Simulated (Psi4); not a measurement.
# Single-point calculation of C2H8GaN

System: C2H8GaN, SMILES [CH3][Ga]([CH3])[NH2].
Method: MP2/def2-SVP, RHF (Psi4 1.11).

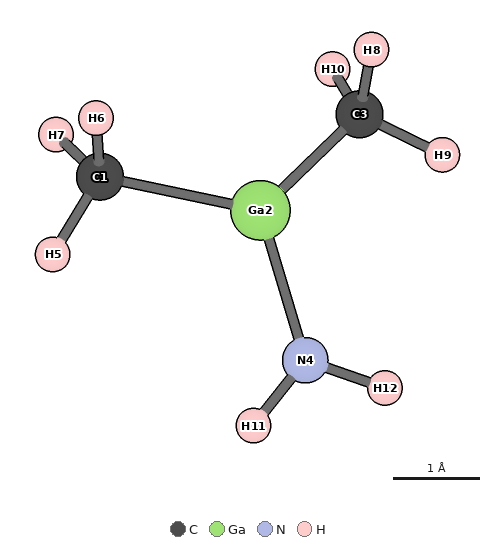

Figure 1. The structure as given in the input (ball-and-stick view, seen at a tilt; atoms are numbered from 1 in the order of the input). Sticks mark near contacts. Bond lengths as drawn: C–Ga 1.67 to 1.97 Å, C–H 1.09 Å, Ga–N 1.82 Å and H–N 1.01 Å.

**Input file (calc.py)**
```python
import psi4

psi4.set_memory(1600000000)
psi4.set_num_threads(1)
psi4.set_output_file('psi4.out', False)

with open('c2h8gan.xyz') as f:
    atoms = ''.join(f.readlines()[2:])
geom = psi4.geometry('0 1\n' + atoms + 'symmetry c1')

options = {'basis': 'def2-SVP', 'num_frozen_docc': 12}
psi4.set_options(options)

e_tot = psi4.energy('mp2', molecule=geom)
print(f'total energy {e_tot:.8f} hartree = {e_tot * 27.211386:.5f} eV')
```

**File c2h8gan.xyz**
```
12
C2H8GaN
C     -0.268410     1.692324    -0.226873
Ga     0.149390    -0.200676     0.104227
C      1.442300    -0.783000     0.989400
N     -0.978610    -1.435976    -0.622873
H     -1.161710     1.807524    -0.842773
H     -0.431110     2.220524     0.716127
H      0.564290     2.187324    -0.732973
H      1.414300    -0.397200     2.011600
H      1.443400    -1.873300     1.034100
H      2.387700    -0.456700     0.548400
H     -1.789010    -1.207676    -1.173173
H     -0.870010    -2.430776    -0.521273
```

Launched with:
```bash
python calc.py
```

**What the program printed**
```
Psi4 1.11 release

    SCF Algorithm Type (re)set to DF.

   => Loading Basis Set <=

    Name: DEF2-SVP
    Role: ORBITAL
    Keyword: BASIS

         ---------------------------------------------------------
                                   SCF
                              RHF Reference
                        1 Threads,   1525 MiB Core
         ---------------------------------------------------------

  ==> Geometry <==

    Molecular point group: c1
    Full point group: C1

    Geometry (in Angstrom), charge = 0, multiplicity = 1:

       Center              X                  Y                   Z               Mass
    ------------   -----------------  -----------------  -----------------  -----------------
         C           -0.374939528451     1.893898945756    -0.302185395602    12.000000000000
         GA           0.042860471549     0.000898945756     0.028914604398    68.925573500000
         C            1.335770471549    -0.581425054244     0.914087604398    12.000000000000
         N           -1.085139528451    -1.234401054244    -0.698185395602    14.003074004430
         H           -1.268239528451     2.009098945756    -0.918085395602     1.007825032230
         H           -0.537639528451     2.422098945756     0.640814604398     1.007825032230
         H            0.457760471549     2.388898945756    -0.808285395602     1.007825032230
         H            1.307770471549    -0.195625054244     1.936287604398     1.007825032230
         H            1.336870471549    -1.671725054244     0.958787604398     1.007825032230
         H            2.281170471549    -0.255125054244     0.473087604398     1.007825032230
         H           -1.895539528451    -1.006101054244    -1.248485395602     1.007825032230
         H           -0.976539528451    -2.229201054244    -0.596585395602     1.007825032230

  Running in c1 symmetry.

  Rotational constants: A =      0.20668  B =      0.17443  C =      0.09802 [cm^-1]
  Rotational constants: A =   6196.06068  B =   5229.18508  C =   2938.62242 [MHz]
  Nuclear repulsion =  290.167567451315279

  Charge       = 0
  Multiplicity = 1
  Electrons    = 58
  Nalpha       = 29
  Nbeta        = 29

  ==> Algorithm <==

  SCF Algorithm Type is DF.
  DIIS enabled.
  MOM disabled.
  Fractional occupation disabled.
  Guess Type is SAD.
  Energy threshold   = 1.00e-08
  Density threshold  = 1.00e-08
  Integral threshold = 1.00e-12

  ==> Primary Basis <==

  Basis Set: DEF2-SVP
    Blend: DEF2-SVP
    Number of shells: 54
    Number of basis functions: 114
    Number of Cartesian functions: 120
    Spherical Harmonics?: true
    Max angular momentum: 2

   => Loading Basis Set <=

    Name: (DEF2-SVP AUX)
    Role: JKFIT
    Keyword: DF_BASIS_SCF

  ==> Integral Setup <==

  DFHelper Memory: AOs need 0.067 GiB; user supplied 1.118 GiB.
  SCF_SUBTYPE=INCORE selected. In-core MEM_DF algorithm will be used.
  Using in-core AOs.

  ==> MemDFJK: Density-Fitted J/K Matrices <==

    J tasked:                   Yes
    K tasked:                   Yes
    wK tasked:                   No
    Memory [MiB]:              1144
    Algorithm:                 Core
    Schwarz Cutoff:           1E-12
    Mask sparsity (%):       1.0773
    Fitting Condition:        1E-10

   => Auxiliary Basis Set <=

  Basis Set: (DEF2-SVP AUX)
    Blend: DEF2-UNIVERSAL-JKFIT
    Number of shells: 183
    Number of basis functions: 637
    Number of Cartesian functions: 802
    Spherical Harmonics?: true
    Max angular momentum: 5

  Minimum eigenvalue in the overlap matrix is 1.0105884699E-02.
  Reciprocal condition number of the overlap matrix is 1.7740317781E-03.
    Using symmetric orthogonalization.

  ==> Pre-Iterations <==

  SCF Guess: Superposition of Atomic Densities via on-the-fly atomic UHF (no occupation information).

   -------------------------
    Irrep   Nso     Nmo
   -------------------------
     A        114     114
   -------------------------
    Total     114     114
   -------------------------

  ==> Iterations <==

                           Total Energy        Delta E     RMS |[F,P]|

   @DF-RHF iter SAD: -2053.53336566754615   -2.05353e+03   0.00000e+00
   @DF-RHF iter   1: -2056.18006424222403   -2.64670e+00   2.04831e-02 DIIS/ADIIS
   @DF-RHF iter   2: -2056.30930624908660   -1.29242e-01   2.41030e-02 DIIS/ADIIS
   @DF-RHF iter   3: -2057.71491289486585   -1.40561e+00   1.03046e-03 DIIS/ADIIS
   @DF-RHF iter   4: -2057.72189452904377   -6.98163e-03   2.58759e-04 DIIS/ADIIS
   @DF-RHF iter   5: -2057.72245728757025   -5.62759e-04   7.29072e-05 DIIS
   @DF-RHF iter   6: -2057.72251820537440   -6.09178e-05   1.77128e-05 DIIS
   @DF-RHF iter   7: -2057.72252223671512   -4.03134e-06   5.43421e-06 DIIS
   @DF-RHF iter   8: -2057.72252256527054   -3.28555e-07   1.77122e-06 DIIS
   @DF-RHF iter   9: -2057.72252259995821   -3.46877e-08   2.98255e-07 DIIS
   @DF-RHF iter  10: -2057.72252260166169   -1.70348e-09   8.49739e-08 DIIS
   @DF-RHF iter  11: -2057.72252260183996   -1.78261e-10   1.50466e-08 DIIS
   @DF-RHF iter  12: -2057.72252260184587   -5.91172e-12   3.34028e-09 DIIS
  Energy and wave function converged.

  ==> Post-Iterations <==

    Orbital Energies [Eh]
    ---------------------

    Doubly Occupied:

       1A   -378.734416     2A    -48.107450     3A    -42.449576
       4A    -42.445664     5A    -42.445081     6A    -15.504725
       7A    -11.189985     8A    -11.188024     9A     -6.351529
      10A     -4.449215    11A     -4.446084    12A     -4.442536
      13A     -1.169687    14A     -1.169439    15A     -1.160175
      16A     -1.157731    17A     -1.156972    18A     -1.054829
      19A     -0.928168    20A     -0.892793    21A     -0.616752
      22A     -0.582085    23A     -0.556443    24A     -0.556116
      25A     -0.529211    26A     -0.526515    27A     -0.446319
      28A     -0.389358    29A     -0.370712

    Virtual:

      30A      0.130915    31A      0.132237    32A      0.194748
      33A      0.198775    34A      0.240107    35A      0.240585
      36A      0.262355    37A      0.286791    38A      0.287655
      39A      0.312018    40A      0.321804    41A      0.331143
      42A      0.392075    43A      0.468676    44A      0.548580
      45A      0.552110    46A      0.560934    47A      0.605589
      48A      0.615350    49A      0.624089    50A      0.734059
      51A      0.746338    52A      0.774174    53A      0.804940
      54A      0.840705    55A      0.860830    56A      0.888111
      57A      0.897264    58A      0.920349    59A      0.931805
      60A      0.953144    61A      0.957815    62A      0.990453
      63A      1.035176    64A      1.111137    65A      1.116850
      66A      1.153540    67A      1.166686    68A      1.216289
      69A      1.260966    70A      1.303939    71A      1.524385
      72A      1.570464    73A      1.608639    74A      1.704537
      75A      1.741926    76A      1.809537    77A      1.829598
      78A      1.938137    79A      2.018417    80A      2.034481
      81A      2.050632    82A      2.057189    83A      2.062528
      84A      2.074607    85A      2.133110    86A      2.149172
      87A      2.188297    88A      2.274095    89A      2.276885
      90A      2.352790    91A      2.453283    92A      2.475983
      93A      2.492786    94A      2.512993    95A      2.525368
      96A      2.559275    97A      2.634760    98A      2.677545
      99A      2.782982   100A      2.785601   101A      2.847094
     102A      2.876446   103A      2.879172   104A      2.914785
     105A      2.992910   106A      3.079949   107A      3.138390
     108A      3.276545   109A      3.283365   110A      3.307680
     111A      3.314810   112A      3.335766   113A      3.536803
     114A      3.767552

    Final Occupation by Irrep:
              A
    DOCC [    29 ]
    NA   [    29 ]
    NB   [    29 ]

  @DF-RHF Final Energy: -2057.72252260184587

   => Energetics <=

    Nuclear Repulsion Energy =            290.1675674513152785
    One-Electron Energy =               -3445.7449999550444772
    Two-Electron Energy =                1097.8549099018835022
    Total Energy =                      -2057.7225226018454123

Computation Completed

Properties will be evaluated at   0.000000,   0.000000,   0.000000 [a0]

Properties computed using the SCF density matrix

 Multipole Moments:

 ------------------------------------------------------------------------------------
     Multipole            Electronic (a.u.)      Nuclear  (a.u.)        Total (a.u.)
 ------------------------------------------------------------------------------------

 L = 1.  Multiply by 2.5417464519 to convert [e a0] to [Debye]
 Dipole X            :         -0.2277830            0.3841763            0.1563934
 Dipole Y            :         -1.5598232            1.3685828           -0.1912403
 Dipole Z            :         -0.1107092            0.2229953            0.1122861
 Magnitude           :                                                    0.2713667

 ------------------------------------------------------------------------------------

	total time  =          2 seconds =       0.03 minutes

  //>>>>>>>>>>>>>>>>>>>>>>>>>>>>>>>>>>>//
  //               DFMP2               //
  //<<<<<<<<<<<<<<<<<<<<<<<<<<<<<<<<<<<//

   => Loading Basis Set <=

    Name: (DEF2-SVP AUX)
    Role: RIFIT
    Keyword: DF_BASIS_MP2

	 --------------------------------------------------------
	                          DF-MP2
	      2nd-Order Density-Fitted Moller-Plesset Theory
	              RMP2 Wavefunction,   1 Threads

	 --------------------------------------------------------

   => Auxiliary Basis Set <=

  Basis Set: (DEF2-SVP AUX)
    Blend: DEF2-SVP-RI
    Number of shells: 129
    Number of basis functions: 383
    Number of Cartesian functions: 449
    Spherical Harmonics?: true
    Max angular momentum: 4

	 --------------------------------------------------------
	                 NBF =   114, NAUX =   383
	 --------------------------------------------------------
	   CLASS    FOCC     OCC    AOCC    AVIR     VIR    FVIR
	   PAIRS      12      29      17      85      85       0
	 --------------------------------------------------------

	-----------------------------------------------------------
	 ==================> DF-MP2 Energies <====================
	-----------------------------------------------------------
	 Reference Energy          =   -2057.7225226018458670 [Eh]
	 Singles Energy            =      -0.0000000000000000 [Eh]
	 Same-Spin Energy          =      -0.1805461077985889 [Eh]
	 Opposite-Spin Energy      =      -0.5109058974983262 [Eh]
	 Correlation Energy        =      -0.6914520052969151 [Eh]
	 Total Energy              =   -2058.4139746071427908 [Eh]
	-----------------------------------------------------------
	 ================> DF-SCS-MP2 Energies <==================
	-----------------------------------------------------------
	 SCS Same-Spin Scale       =       0.3333333333333333 [-]
	 SCS Opposite-Spin Scale   =       1.2000000000000000 [-]
	 SCS Same-Spin Energy      =      -0.0601820359328630 [Eh]
	 SCS Opposite-Spin Energy  =      -0.6130870769979914 [Eh]
	 SCS Correlation Energy    =      -0.6732691129308543 [Eh]
	 SCS Total Energy          =   -2058.3957917147768057 [Eh]
	-----------------------------------------------------------

	total time  =          0 seconds =       0.00 minutes
```

**Standard output**
```
total energy -2058.41397461 hartree = -56012.29721 eV
```

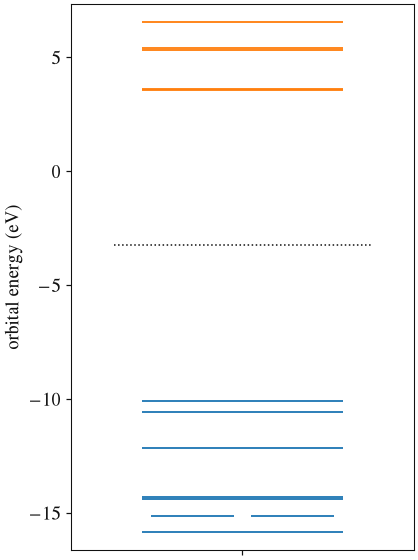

Figure 2. Orbital energies near the frontier (SCF reference); the dotted line parts filled from empty levels, and levels within 0.02 eV of each other stand side by side. Highest filled −10.09 eV, lowest empty 3.56 eV, 13.65 eV apart.

**Results in brief**

| quantity | value |
| --- | --- |
| outcome | converged |
| total energy | −2058.413975 hartree |
| SCF energy | −2057.722523 hartree |
| MP2 energy | −2058.413975 hartree |
| correlation energy | −0.691452 hartree |
| basis functions | 114 |
| HOMO of the SCF reference | −10.09 eV |
| LUMO of the SCF reference | 3.56 eV |
| hardware | 1 thread of Intel Xeon (Granite Rapids), 64 GiB of memory available, shared host |
| wall time | 2.7 s |
| peak memory | 0.26 GiB |
